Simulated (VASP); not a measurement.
# A slab model of KNbO3 (001), KO below and NbO2 above, 3 units, part 3 of 5

Wanted: how KNbO3 (001), KO below and NbO2 above, 3 units relaxes, and what it costs to take an electron out.

VASP 6.6.1; PBE; plane waves and PAW (K_pv, O, Nb_pv).

So far. Step 3 (Going on with the relaxation): The run ended after 30 ionic steps, 0.003 eV below its first step, once the forces on the free atoms met EDIFFG = -0.03.

**4. Potential and states of the slab**

A static run writes the electrostatic potential without exchange and correlation (LVHAR), which is flat in the vacuum and gives the level to count from. The dipole correction cancels the field that unlike faces would set up across the vacuum.

INCAR

```
SYSTEM = KNbO3
PREC = Normal
ENCUT = 400
EDIFF = 1E-06
NELM = 120
ISMEAR = -1
SIGMA = 0.03
LREAL = Auto
ALGO = Fast
GGA = PE
NBANDS = 88
LASPH = .TRUE.
LORBIT = 11
LWAVE = .FALSE.
LCHARG = .TRUE.
IDIPOL = 3
LDIPOL = .TRUE.
DIPOL = 0.5 0.5 0.507
LVHAR = .TRUE.
LVACPOTAV = .TRUE.
LELF = .TRUE.
NEDOS = 1500
```

POSCAR

```
KNbO3
1.0
    4.0200000000      0.0000000000      0.0000000000
    0.0000000000      4.0200000000      0.0000000000
    0.0000000000      0.0000000000     28.0500000000
K O Nb
3 9 3
Direct
    0.0000000000      0.0000000000      0.3077933779
    0.0000000000      0.0000000000      0.4591704643
    0.0000000000      0.0000000000      0.6120594734
    0.5000000000      0.5000000000      0.3137621758
    0.0000000000      0.5000000000      0.3869910783
    0.5000000000      0.0000000000      0.3869910783
    0.5000000000      0.5000000000      0.4656613163
    0.0000000000      0.5000000000      0.5395336743
    0.5000000000      0.0000000000      0.5395336743
    0.5000000000      0.5000000000      0.6169336496
    0.0000000000      0.5000000000      0.6924523959
    0.5000000000      0.0000000000      0.6924523959
    0.5000000000      0.5000000000      0.3796886016
    0.5000000000      0.5000000000      0.5318768215
    0.5000000000      0.5000000000      0.6825864537
```

KPOINTS

```
Automatic mesh
0
Gamma
8 8 1
0 0 0
```

The projector-augmented-wave data sets are K_pv, O and Nb_pv (PBE family, release 64).

On the command line:

```bash
$ mpirun -np 4 vasp_std
```

What it wrote:

```text
[banner, memory and clock lines left out]
running    4 mpi-ranks, on    1 nodes
 distrk:  each k-point on    4 cores,    1 groups
 distr:  one band on    1 cores,    4 groups

 POSCAR found type information on POSCAR K O Nb
 POSCAR found :  3 types and      15 ions
 LDA part: xc-table for (Slater+PW92), standard interpolation
 POSCAR, INCAR and KPOINTS ok, starting setup
 FFT: planning ... GRIDC
 FFT: planning ... GRID_SOFT
 FFT: planning ... GRID
 WAVECAR not read
 entering main loop
       N       E                     dE             d eps       ncg     rms          rms(c)
DAV:   1     0.107058414723E+04    0.10706E+04   -0.42648E+04  2736   0.904E+02
DAV:   2     0.263873570639E+02   -0.10442E+04   -0.97041E+03  2896   0.352E+02
DAV:   3    -0.135820350238E+03   -0.16221E+03   -0.15916E+03  4064   0.131E+02
DAV:   4    -0.142610475787E+03   -0.67901E+01   -0.67530E+01  4176   0.322E+01
DAV:   5    -0.142711965913E+03   -0.10149E+00   -0.10129E+00  4120   0.392E+00    0.686E+01
RMM:   6    -0.116139120977E+03    0.26573E+02   -0.81112E+01  4081   0.254E+01    0.218E+01
RMM:   7    -0.114819471638E+03    0.13196E+01   -0.69649E+00  3787   0.108E+01    0.197E+01
RMM:   8    -0.113886513901E+03    0.93296E+00   -0.27701E+00  4114   0.570E+00    0.394E+00
RMM:   9    -0.113691119078E+03    0.19539E+00   -0.33611E-01  4192   0.215E+00    0.108E+00
RMM:  10    -0.113675237449E+03    0.15882E-01   -0.53930E-02  4175   0.869E-01    0.867E-01
RMM:  11    -0.113661545766E+03    0.13692E-01   -0.17838E-02  4217   0.426E-01    0.755E-01
RMM:  12    -0.113651441019E+03    0.10105E-01   -0.55535E-03  4127   0.217E-01    0.202E-01
RMM:  13    -0.113649153582E+03    0.22874E-02   -0.19673E-03  4206   0.129E-01    0.103E-01
RMM:  14    -0.113646917365E+03    0.22362E-02   -0.20851E-03  3954   0.107E-01    0.795E-02
RMM:  15    -0.113646787782E+03    0.12958E-03   -0.16207E-03  4002   0.846E-02    0.932E-02
RMM:  16    -0.113647684424E+03   -0.89664E-03   -0.27712E-04  4029   0.459E-02    0.242E-02
RMM:  17    -0.113648010283E+03   -0.32586E-03   -0.19901E-04  3779   0.302E-02    0.252E-02
RMM:  18    -0.113648598048E+03   -0.58777E-03   -0.65276E-05  3595   0.189E-02    0.139E-02
RMM:  19    -0.113648987430E+03   -0.38938E-03   -0.39865E-05  3302   0.125E-02    0.789E-03
RMM:  20    -0.113649201664E+03   -0.21423E-03   -0.24557E-05  3298   0.109E-02    0.506E-03
RMM:  21    -0.113649340689E+03   -0.13903E-03   -0.20065E-05  3274   0.110E-02    0.505E-03
RMM:  22    -0.113649365610E+03   -0.24921E-04   -0.37552E-06  3057   0.577E-03    0.236E-03
RMM:  23    -0.113649426443E+03   -0.60833E-04   -0.24751E-06  2956   0.518E-03    0.158E-03
RMM:  24    -0.113649450398E+03   -0.23955E-04   -0.11635E-06  2843   0.323E-03    0.189E-03
RMM:  25    -0.113649463027E+03   -0.12629E-04   -0.54214E-07  2654   0.338E-03    0.107E-03
RMM:  26    -0.113649469498E+03   -0.64711E-05   -0.37010E-07  2597   0.256E-03    0.682E-04
RMM:  27    -0.113649470584E+03   -0.10855E-05   -0.13035E-07  2448   0.206E-03    0.554E-04
RMM:  28    -0.113649472066E+03   -0.14818E-05   -0.67551E-08  2376   0.140E-03    0.457E-04
RMM:  29    -0.113649472753E+03   -0.68737E-06   -0.37774E-08  2339   0.119E-03
|                                                                             |
|           W    W    AA    RRRRR   N    N  II  N    N   GGGG   !!!           |
|           W    W   A  A   R    R  NN   N  II  NN   N  G    G  !!!           |
|           W    W  A    A  R    R  N N  N  II  N N  N  G       !!!           |
|           W WW W  AAAAAA  RRRRR   N  N N  II  N  N N  G  GGG   !            |
|           WW  WW  A    A  R   R   N   NN  II  N   NN  G    G                |
|           W    W  A    A  R    R  N    N  II  N    N   GGGG   !!!           |
|                                                                             |
|     Did not find any points to average over, which means that no vacuum     |
|     field-free region was found. Please increase the size of  your cell     |
|     in the dimension of the dipole correction to obtain accurate            |
|     workfunction values.                                                    |
|                                                                             |

   1 F= -.11364947E+03 E0= -.11364947E+03  d E =-.274307E-06
```

Run time: 58 s. Hardware: 4 MPI ranks of Intel Xeon 6975P-C (Granite Rapids), shared host; peak memory 0.77 GiB.

From OUTCAR (step 4):

```text
The static configuration has the point symmetry C_4v.

 Found     15 irreducible k-points:

   k-points           NKPTS =     15   k-points in BZ     NKDIM =     15   number of bands    NBANDS=     88

   NELECT =     108.0000    total number of electrons

 dipolmoment           0.000000      0.000000      0.260084 electrons x Angstroem

 E-fermi :  -1.5666

 k-point     1 :       0.0000    0.0000    0.0000
  band No.  band energies     occupation
    ...
     50      -3.3747      2.00000
     51      -3.3747      2.00000
     52      -3.3689      2.00000
     53      -2.7702      2.00000
     54      -2.7702      2.00000
     55      -1.2256      0.00002
     56      -1.0738      0.00000
     57      -0.6213      0.00000
     58       0.1196      0.00000
     59       0.1196      0.00000
    ...

 k-point     2 :       0.1250    0.0000    0.0000
  band No.  band energies     occupation
    ...
     50      -3.6393      2.00000
     51      -3.5879      2.00000
     52      -3.2920      2.00000
     53      -3.0868      2.00000
     54      -2.9325      2.00000
     55      -0.7820      0.00000
     56      -0.6281      0.00000
     57      -0.1670      0.00000
     58       0.0853      0.00000
     59       0.1341      0.00000
    ...

  Total       -7.7274171     -7.7274171     -5.2797338      0.0000000      0.0000000      0.0000000
  in kB      -27.3124064    -27.3124064    -18.6611171      0.0000000      0.0000000      0.0000000
  external PRESSURE =     -24.4286433 kB  Pullay stress =       0.0000000 kB

 POSITION                                       TOTAL-FORCE (eV/Angst)
 -----------------------------------------------------------------------------------
      0.00000      0.00000      8.63360         0.000000      0.000000     -0.005728
      0.00000      0.00000     12.87973         0.000000     -0.000000      0.000913
      0.00000      0.00000     17.16827         0.000000      0.000000      0.017271
      2.01000      2.01000      8.80103         0.000000      0.000000     -0.021681
      0.00000      2.01000     10.85510         0.000000     -0.000000      0.004617
      2.01000      0.00000     10.85510         0.000000     -0.000000      0.004617
      2.01000      2.01000     13.06180         0.000000      0.000000     -0.011931
      0.00000      2.01000     15.13392        -0.000000      0.000000      0.000387
      2.01000      0.00000     15.13392         0.000000      0.000000      0.000387
      2.01000      2.01000     17.30499         0.000000      0.000000      0.012926
      0.00000      2.01000     19.42329         0.000000      0.000000      0.009506
      2.01000      0.00000     19.42329         0.000000      0.000000      0.009506
      2.01000      2.01000     10.65027        -0.000000      0.000000     -0.011586
      2.01000      2.01000     14.91914         0.000000      0.000000     -0.003718
      2.01000      2.01000     19.14655         0.000000      0.000000     -0.005488
 -----------------------------------------------------------------------------------
    total drift:                                0.000000     -0.000000      0.015835

  FREE ENERGIE OF THE ION-ELECTRON SYSTEM (eV)
  ---------------------------------------------------
  free  energy   TOTEN  =      -113.6494727529 eV

  energy  without entropy=     -113.6494724786  energy(sigma->0) =     -113.64947262

 vacuum level on the upper side and lower side of the slab         3.732         0.823

 total charge
# of ion       s       p       d       tot
------------------------------------------
    1        0.066   6.091   0.088   6.245
    2        0.081   6.149   0.111   6.341
    3        0.081   6.151   0.112   6.344
    4        1.601   3.427   0.000   5.028
    5        1.591   3.487   0.000   5.078
    6        1.591   3.487   0.000   5.078
    7        1.598   3.459   0.000   5.057
    8        1.591   3.483   0.000   5.074
    9        1.591   3.483   0.000   5.074
   10        1.598   3.463   0.000   5.061
   11        1.591   3.450   0.000   5.041
   12        1.591   3.450   0.000   5.041
   13        0.425   6.576   2.812   9.814
   14        0.419   6.571   2.785   9.775
   15        0.414   6.526   2.822   9.762
--------------------------------------------------
tot         15.828  69.254   8.729  93.811

[... 6 parts as in an earlier step ...]

[... 6 further parts left out ...]
```

This step gave:

```yaml
electronic_cycles: 29
fermi_energy: -1.567 eV
dipole_moment: 0, 0, 0.2601 e·Å
vacuum_levels: 3.745, 0.8331 eV
ionisation_potentials_of_the_upper_and_lower_face: 5.655, 2.743 eV
electron_affinities_of_the_upper_and_lower_face: 4.971, 2.059 eV
gap_on_the_k_mesh: 0.6841 eV
least_direct_gap_on_the_k_mesh: 1.545 eV
```

The density of states has structure finer than the step of the table below, so its rows give means over 1 eV, whole bins alone (the curve runs from -12.0 to 8.61 eV). Peaks (eV: height): total -11.9: 34.4, -11.7: 31.7, -3.9: 16.7, -2.0: 21.2; K s 7.3: 0.521, 7.8: 0.523, 8.0: 0.554, 8.4: 0.438; K p -11.9: 33.5, -11.7: 30.9; K d 6.3: 1.12, 7.3: 2.88, 8.1: 4.76, 8.4: 5.19; O p -3.9: 8.28, -2.0: 13.9, -1.5: 10.8, -1.3: 9.26.

Means over bins of 0.096 eV. Table of density of states by energy, zero at the valence-band top; means over each step; 7 of 8 lines; values in states/eV/cell:

```
energy (eV)   total      K s      K p      K d     O p     Nb s     Nb p
        -11  0.0623        0   0.0609        0  1.1e-4   4.8e-6   9.6e-6
        -10       0        0        0        0       0        0        0
         -9       0        0        0        0       0        0        0
         -8       0        0        0        0       0        0        0
         -7       0        0        0        0       0        0        0
         -6    1.71   8.5e-4  0.00317  0.00105   0.861   0.0851   0.0169
         -5    7.61   0.0526   0.0724   0.0177    3.72    0.320    0.148
         -4    12.9   0.0908    0.270   0.0736    6.34    0.275    0.365
         -3    11.3   0.0302    0.153   0.0794    6.31    0.185    0.600
         -2    13.7   0.0359    0.176    0.101    9.00   0.0573    0.314
         -1    6.15  0.00293   0.0191   0.0275    4.37  0.00164   0.0285
          0   0.442   5.7e-5   5.5e-4   8.5e-4   0.330        0  0.00115
          1   0.461   1.5e-4   2.5e-4  0.00312  0.0355   9.4e-5   7.3e-5
          2    3.94   0.0203   0.0199   0.0310   0.537  0.00537   0.0267
          3    10.7   0.0523   0.0856   0.0755    1.88   0.0137   0.0679
          4    6.70   0.0621   0.0815   0.0754   0.987   0.0351    0.107
          5    4.20   0.0795   0.0725    0.116   0.285   0.0396   0.0903
          6    6.71    0.190    0.168    0.562   0.544   0.0944    0.149
          7    8.40    0.357    0.303     1.44   0.838   0.0857    0.201
          8    9.68    0.405    0.552     3.59   0.991   0.0460    0.169
```

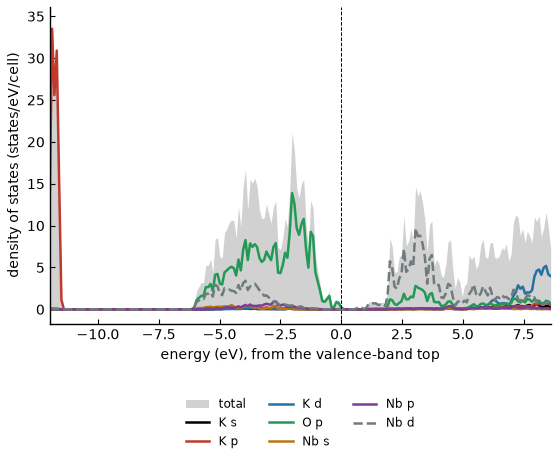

Density of states, plotted against energy.

The planar average of the electrostatic potential oscillates, so the rows of the table below give means over windows of 2 Å about each position, cut where the curve ends. Its maxima inside the range that stand out by 2 % of the span (Å: eV): 8.0: 2.44, 9.4: 1.22, 12.3: 3.09, 13.7: 1.65, 16.6: 3.15, 17.9: 1.78, 27.7: 5.31. Its minima: 7.5: 2.10, 8.8: -0.769, 10.8: -9.69, 13.1: -0.140, 15.1: -9.42, 17.3: -0.0237, 19.3: -8.63.

Zero at the Fermi level. Planar average of the electrostatic potential against height; means over each step:

```
height (Å)  planar average of the electrostatic potential (eV)
         0                                                2.79
         2                                                2.40
         4                                                2.40
         6                                                2.38
         8                                                1.42
        10                                               -3.03
        12                                               0.131
        14                                               -1.42
        16                                               -1.10
        18                                              -0.146
        20                                               -1.10
        22                                                5.28
        24                                                5.31
        26                                                5.31
```

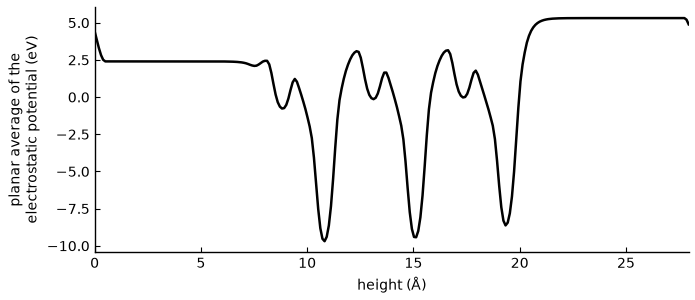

Planar average of the electrostatic potential, plotted against height.

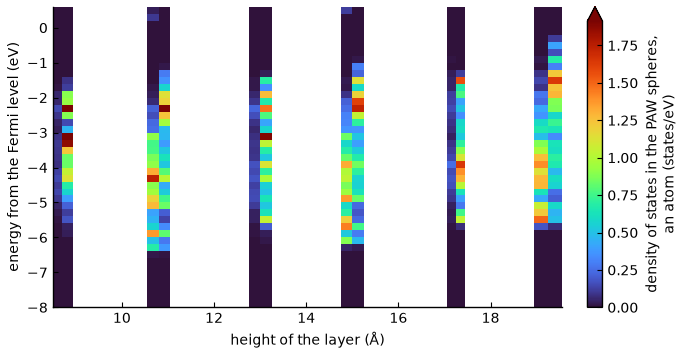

Density of states in the PAW spheres, an atom over height of the layer and energy from the Fermi level.

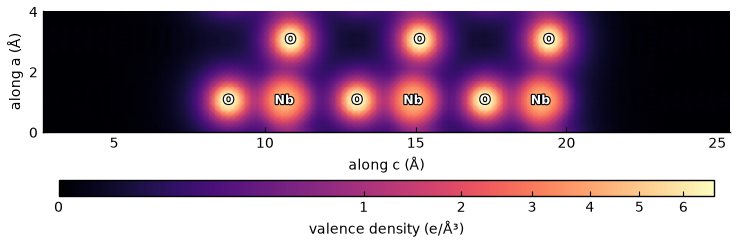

Valence density in the ca plane at fractional y = 0.500, with atoms of O and Nb within 0.2 Å of it. It is the smooth field of the valence electrons, not physical close to the nuclei. The map starts off the cell's origin, so that atoms lie inside it. The colour scale is stretched toward low values. The far vacuum is left out of the map.

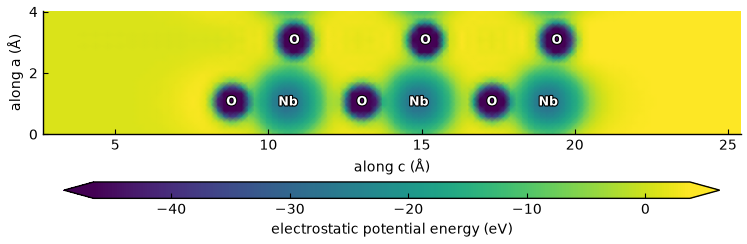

Electrostatic potential energy in the ca plane at fractional y = 0.500, with atoms of O and Nb within 0.2 Å of it. With pseudopotentials it is smooth inside the atoms' cores, unlike the true potential. The map starts off the cell's origin, so that atoms lie inside it. The far vacuum is left out of the map.

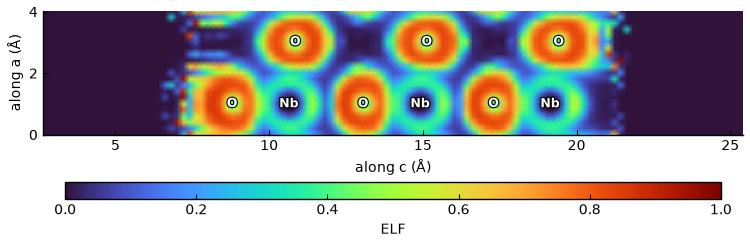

ELF in the ca plane at fractional y = 0.500, with atoms of O and Nb within 0.2 Å of it. It is the smooth field of the valence electrons, not physical close to the nuclei. The map starts off the cell's origin, so that atoms lie inside it. The far vacuum is left out of the map.

The map of layer states is cut here 0.5 eV above the Fermi level, so it leaves out the states above that.

The vacuum level lies 5.65 eV above the highest filled level at the upper face; the two faces differ by 2.91 eV, the step that the slab's dipole of 0.260 e·Å makes.

VASP counts the dipole in electrons times Å, so a positive number points the physical dipole along −c.

The program found no field-free point at its default tolerance, and its printed vacuum level lies off the flat part of the planar average, by -0.01 eV at the upper face; the levels here are read from the flat part.

(Continued in part 4 of 5.)

[Lines on the potential files, build, host, timing and source positions are cut from VASP's logs without a mark.]

[Logs are printed without paths, hosts, clocks, repeated set-up lines and the standing remarks that a program may print on its own settings, such as how far it seeks lower states.]

[Hosts, paths, dates, database ids (printed as entryN), source tags and the programs' standing remarks are cut or masked in the printed files.]

[Runs that stopped without an error message from VASP are left out.]

[In band tables of VASP the shares of atoms and orbitals are scaled to a sum of 1 inside the atoms' spheres.]
